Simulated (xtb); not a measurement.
C₃H₁₀ClGaN (charge −1): energy and gradient calculation

C₃H₁₀ClGaN, charge −1, SMILES CN(C)[CH2][GaH2-][Cl], computed with GFN2-xTB, ALPB solvent dmso (xtb 6.7.1).

The geometry was optimised with GFN2-xTB.

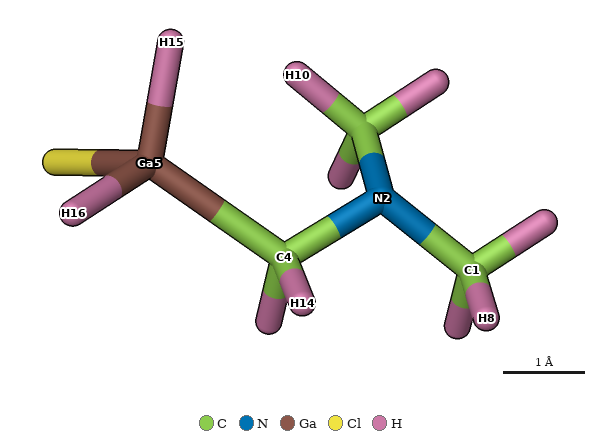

Fig. 1: The input geometry (stick view, seen at a tilt; atoms are numbered from 1 in the order of the input). Sticks mark near contacts. Bond lengths as drawn: Cl–Ga 2.14 Å, C–Ga 2.05 Å, C–H 1.09 to 1.12 Å, C–N 1.44 to 1.46 Å and Ga–H 1.57 Å.

**Input file (struc.xyz)**
```
16

C      0.50394300    -1.78706400    -0.93098900
N      0.37824300    -0.72982300     0.04558100
C      1.39915000     0.27116500    -0.14937600
C     -0.95045600    -0.12308300     0.01209700
Ga    -1.21154100     1.44822600     1.30740800
Cl    -0.92323700     3.29170300     0.25000800
H      0.36762000    -1.42947900    -1.97041800
H     -0.25024100    -2.55069900    -0.73321400
H      1.49328400    -2.24658100    -0.85320700
H      1.29205000     1.02795800     0.63178600
H      2.38838400    -0.18841000    -0.06662200
H      1.32115600     0.77090800    -1.13214100
H     -1.19356900     0.17869400    -1.03704300
H     -1.67008100    -0.92738900     0.24100900
H     -0.25221700     1.48572500     2.54756000
H     -2.69248800     1.50814100     1.83757000
```

**File xtb.inp**
```
$gbsa
   gbsagrid=tight
$end
```

Run on 1 thread of Intel Xeon @ 2.50GHz (Skylake/Cascade Lake), 189 GiB of memory available, shared host.

Launched with:
```bash
xtb struc.xyz --chrg -1 -I xtb.inp --grad --alpb dmso --gfn 2 > struc.out
```

**Log**
```
* xtb version 6.7.1
   ID    Z sym.   atoms
    1    6 C      1, 3, 4
    2    7 N      2
    3   31 Ga     5
    4   17 Cl     6
    5    1 H      7-16

           -------------------------------------------------
          |                Calculation Setup                |
           -------------------------------------------------

          program call               : xtb struc.xyz --chrg -1 -I xtb.inp --grad --alpb dmso --gfn 2
          coordinate file            : struc.xyz
          omp threads                :                     1

           -------------------------------------------------
          |                 G F N 2 - x T B                 |
           -------------------------------------------------

      * Hamiltonian:
        H0-scaling (s, p, d)           1.850000    2.230000    2.230000
        zeta-weighting                 0.500000
      * Dispersion:
        s8                             2.700000
        a1                             0.520000
        a2                             5.000000
        s9                             5.000000
      * Repulsion:
        kExp                           1.500000    1.000000
        rExp                           1.000000
      * Coulomb:
        alpha                          2.000000
        third order                    shell-resolved
        anisotropic                    true
        a3                             3.000000
        a5                             4.000000
        cn-shift                       1.200000
        cn-exp                         4.000000
        max-rad                        5.000000

      * Solvation model:               ALPB
        Solvent                        dmso
        Parameter file                 internal GFN2-xTB/ALPB
        Dielectric constant                4.6680E+01
        Reference state                gsolv [1 M gas/solution]
        Free energy shift                  7.1947E-03 Eh       4.5147E+00 kcal/mol
        Temperature                        2.9815E+02 K
        Density                            1.1000E+00 kg/L
        Solvent mass                       7.8130E+01 g/mol
        Interaction kernel             P16
        Born radius scaling (c1)           1.7927E+00
        Born radii integrator          GBOBC
        Born offset                        0.0000E+00 a0       0.0000E+00 AA
        H-bond correction              true
        Ion screening                  false
        Surface tension                    1.0000E-05 Eh       1.5569E+01 dyn/cm
        Grid points                               974 per atom

          ...................................................
          :                      SETUP                      :
          :.................................................:
          :  # basis functions                  46          :
          :  # atomic orbitals                  44          :
          :  # shells                           24          :
          :  # electrons                        38          :
          :  max. iterations                   250          :
          :  Hamiltonian                  GFN2-xTB          :
          :  restarted?                      false          :
          :  GBSA solvation                   true          :
          :  PC potential                    false          :
          :  electronic temp.          300.0000000     K    :
          :  accuracy                    1.0000000          :
          :  -> integral cutoff          0.2500000E+02      :
          :  -> integral neglect         0.1000000E-07      :
          :  -> SCF convergence          0.1000000E-05 Eh   :
          :  -> wf. convergence          0.1000000E-03 e    :
          :  Broyden damping             0.4000000          :
          :  net charge                         -1          :
          :  unpaired electrons                  0          :
          ...................................................

 iter      E             dE          RMSdq      gap      omega  full diag
   1    -20.6245879 -0.206246E+02  0.474E+00    5.97       0.0  T
   2    -20.7294964 -0.104908E+00  0.241E+00    7.23       1.0  T
   3    -20.7371972 -0.770084E-02  0.146E+00    7.33       1.0  T
   4    -20.7381338 -0.936610E-03  0.869E-01    7.42       1.0  T
   5    -20.7386609 -0.527136E-03  0.478E-01    7.40       1.0  T
   6    -20.7389105 -0.249521E-03  0.266E-01    7.36       1.0  T
   7    -20.7390489 -0.138482E-03  0.154E-01    7.35       1.0  T
   8    -20.7391537 -0.104763E-03  0.640E-02    7.33       1.0  T
   9    -20.7391721 -0.184045E-04  0.431E-02    7.33       1.0  T
  10    -20.7391746 -0.247777E-05  0.107E-02    7.33       2.3  T
  11    -20.7391749 -0.273874E-06  0.650E-03    7.33       3.8  T
  12    -20.7391750 -0.100105E-06  0.224E-03    7.33      11.2  T
  13    -20.7391750 -0.218268E-07  0.128E-03    7.33      19.6  T
  14    -20.7391750 -0.529302E-08  0.403E-04    7.33      62.0  T
  15    -20.7391750  0.251131E-09  0.292E-04    7.33      85.6  T

   *** convergence criteria satisfied after 15 iterations ***

         #    Occupation            Energy/Eh            Energy/eV
      -------------------------------------------------------------
         1        2.0000           -1.0259585             -27.9178
       ...           ...                  ...                  ...
        13        2.0000           -0.4298568             -11.6970
        14        2.0000           -0.4023757             -10.9492
        15        2.0000           -0.3991272             -10.8608
        16        2.0000           -0.3947913             -10.7428
        17        2.0000           -0.3827627             -10.4155
        18        2.0000           -0.3593297              -9.7779
        19        2.0000           -0.3325586              -9.0494 (HOMO)
        20                         -0.0630618              -1.7160 (LUMO)
        21                         -0.0421517              -1.1470
        22                         -0.0160533              -0.4368
        23                          0.0058898               0.1603
        24                          0.0555938               1.5128
       ...                                ...                  ...
        44                          1.5158806              41.2492
      -------------------------------------------------------------
                  HL-Gap            0.2694968 Eh            7.3334 eV
             Fermi-level           -0.1978102 Eh           -5.3827 eV

 SCC (total)                   0 d,  0 h,  0 min,  0.031 sec
 SCC setup                      ...        0 min,  0.002 sec (  6.200%)
 Dispersion                     ...        0 min,  0.000 sec (  0.449%)
 classical contributions        ...        0 min,  0.000 sec (  0.146%)
 integral evaluation            ...        0 min,  0.004 sec ( 12.874%)
 iterations                     ...        0 min,  0.017 sec ( 54.236%)
 molecular gradient             ...        0 min,  0.008 sec ( 25.258%)
 printout                       ...        0 min,  0.000 sec (  0.730%)

         :::::::::::::::::::::::::::::::::::::::::::::::::::::
         ::                     SUMMARY                     ::
         :::::::::::::::::::::::::::::::::::::::::::::::::::::
         :: total energy             -20.566351348197 Eh    ::
         :: total w/o Gsasa/hb       -20.554329646466 Eh    ::
         :: gradient norm              0.013271443342 Eh/a0 ::
         :: HOMO-LUMO gap              7.333381652397 eV    ::
         ::.................................................::
         :: SCC energy               -20.739144946635 Eh    ::
         :: -> isotropic ES            0.115721415647 Eh    ::
         :: -> anisotropic ES         -0.000098109313 Eh    ::
         :: -> anisotropic XC          0.003309555219 Eh    ::
         :: -> dispersion             -0.013183623340 Eh    ::
         :: -> Gsolv                  -0.081594631957 Eh    ::
         ::    -> Gelec               -0.069572930227 Eh    ::
         ::    -> Gsasa               -0.016636678057 Eh    ::
         ::    -> Ghb                 -0.002579717723 Eh    ::
         ::    -> Gshift               0.007194694049 Eh    ::
         :: repulsion energy           0.172793598438 Eh    ::
         :: add. restraining           0.000000000000 Eh    ::
         :: total charge              -1.000000000000 e     ::
         :::::::::::::::::::::::::::::::::::::::::::::::::::::

           -------------------------------------------------
          |                Property Printout                |
           -------------------------------------------------

    * Orbital Energies and Occupations

         #    Occupation            Energy/Eh            Energy/eV
      -------------------------------------------------------------
         1        2.0000           -1.0259585             -27.9178
       ...           ...                  ...                  ...
         7        2.0000           -0.5047322             -13.7345
         8        2.0000           -0.4999002             -13.6030
         9        2.0000           -0.4880649             -13.2809
        10        2.0000           -0.4632131             -12.6047
        11        2.0000           -0.4510576             -12.2739
        12        2.0000           -0.4422506             -12.0343
        13        2.0000           -0.4298568             -11.6970
        14        2.0000           -0.4023757             -10.9492
        15        2.0000           -0.3991272             -10.8608
        16        2.0000           -0.3947913             -10.7428
        17        2.0000           -0.3827627             -10.4155
        18        2.0000           -0.3593297              -9.7779
        19        2.0000           -0.3325586              -9.0494 (HOMO)
        20                         -0.0630618              -1.7160 (LUMO)
        21                         -0.0421517              -1.1470
        22                         -0.0160533              -0.4368
        23                          0.0058898               0.1603
        24                          0.0555938               1.5128
        25                          0.0730286               1.9872
        26                          0.0752506               2.0477
        27                          0.0762109               2.0738
        28                          0.0889816               2.4213
        29                          0.1131396               3.0787
        30                          0.1199306               3.2635
       ...                                ...                  ...
        44                          1.5158806              41.2492
      -------------------------------------------------------------
                  HL-Gap            0.2694968 Eh            7.3334 eV
             Fermi-level           -0.1978102 Eh           -5.3827 eV

     #   Z          covCN         q      C6AA      α(0)
     1   6 C        3.717    -0.016    20.979     6.543
     2   7 N        2.730    -0.178    24.844     7.403
     3   6 C        3.721    -0.003    20.739     6.504
     4   6 C        3.634    -0.009    21.129     6.615
     5  31 Ga       3.448    -0.235   225.065    33.643
     6  17 Cl       0.791    -0.283   108.055    15.902
     7   1 H        0.922    -0.002     3.090     2.749
     8   1 H        0.924     0.029     2.596     2.520
     9   1 H        0.924     0.033     2.539     2.492
    10   1 H        0.924     0.057     2.239     2.340
    11   1 H        0.924     0.030     2.583     2.513
    12   1 H        0.922     0.005     2.981     2.700
    13   1 H        0.920    -0.035     3.736     3.023
    14   1 H        0.923    -0.018     3.391     2.880
    15   1 H        0.901    -0.182     9.555     4.836
    16   1 H        0.899    -0.194    10.414     5.049

 Mol. C6AA /au·bohr⁶  :       4006.561026
 Mol. C8AA /au·bohr⁸  :     149689.191815
 Mol. α(0) /au        :        107.713289

Wiberg/Mayer (AO) data.
largest (>0.10) Wiberg bond orders for each atom

 ---------------------------------------------------------------------------
     #   Z sym  total        # sym  WBO       # sym  WBO       # sym  WBO
 ---------------------------------------------------------------------------
     1   6 C    3.988 --     2 N    1.019     8 H    0.983     9 H    0.981
                             7 H    0.970
     2   7 N    3.151 --     3 C    1.022     1 C    1.019     4 C    0.989
     3   6 C    3.992 --     2 N    1.022    11 H    0.981    12 H    0.965
                            10 H    0.944
     4   6 C    3.901 --     2 N    0.989    14 H    0.944    13 H    0.925
                             5 Ga   0.853
     5  31 Ga   3.886 --     6 Cl   1.150     4 C    0.853    15 H    0.820
                            16 H    0.817
     6  17 Cl   1.257 --     5 Ga   1.150
     7   1 H    1.000 --     1 C    0.970
     8   1 H    0.999 --     1 C    0.983
     9   1 H    0.998 --     1 C    0.981
    10   1 H    0.997 --     3 C    0.944
    11   1 H    0.999 --     3 C    0.981
    12   1 H    1.000 --     3 C    0.965
    13   1 H    0.999 --     4 C    0.925
    14   1 H    1.000 --     4 C    0.944
    15   1 H    0.967 --     5 Ga   0.820
    16   1 H    0.960 --     5 Ga   0.817
 ---------------------------------------------------------------------------

Topologies differ in total number of bonds
Writing topology from bond orders to xtbtopo.mol

molecular dipole:
                 x           y           z       tot (Debye)
 q only:        2.475      -3.324      -2.226
   full:        2.257      -3.906      -2.324      12.897
molecular quadrupole (traceless):
                xx          xy          yy          xz          yz          zz
 q only:        4.999      11.491      -7.593       7.952      -9.472       2.593
  q+dip:        8.771      12.541     -15.133       7.175      -7.458       6.362
   full:        8.655      12.732     -14.663       7.269      -7.037       6.008

           -------------------------------------------------
          | TOTAL ENERGY              -20.566351348197 Eh   |
          | GRADIENT NORM               0.013271443342 Eh/α |
          | HOMO-LUMO GAP               7.333381652397 eV   |
           -------------------------------------------------

------------------------------------------------------------------------
------------------------------------------------------------------------
 total:
 *  cpu-time:     0 d,  0 h,  0 min,  0.056 sec
 * ratio c/w:     0.829 speedup
 SCF:
 *  cpu-time:     0 d,  0 h,  0 min,  0.031 sec
 * ratio c/w:     0.972 speedup
```

**Standard error**
```
normal termination of xtb
```

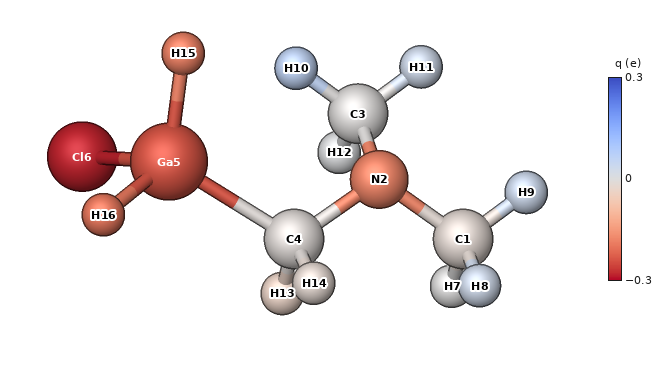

Fig. 2: Mulliken charges, as the colour of each atom (ball-and-stick view, seen at a tilt; atoms are numbered from 1 in the order of the input). By element: C −0.02 to 0.00, N −0.18, Ga −0.24, Cl −0.28 and H −0.19 to +0.06 e.

**Results in brief**

```json
{"quantity": "outcome", "value": "converged"}
{"quantity": "electrons treated", "value": "38"}
{"quantity": "total energy", "value": "−20.566351 hartree"}
{"quantity": "dispersion energy", "value": "−0.013184 hartree"}
{"quantity": "solvation energy", "value": "−0.081595 hartree"}
{"quantity": "basis functions", "value": "46"}
{"quantity": "largest force", "value": "0.455 eV/Å"}
{"quantity": "HOMO", "value": "−9.05 eV"}
{"quantity": "LUMO", "value": "−1.72 eV"}
{"quantity": "peak memory", "value": "0.071 GiB"}
```

**Notes**

Settings chosen away from the usual ones: method = gfn2-xtb; task = gradient; x = {"surface_grid": "tight"}; geo = {"prev": "A"}; sm = ALPB; solvent = dmso.
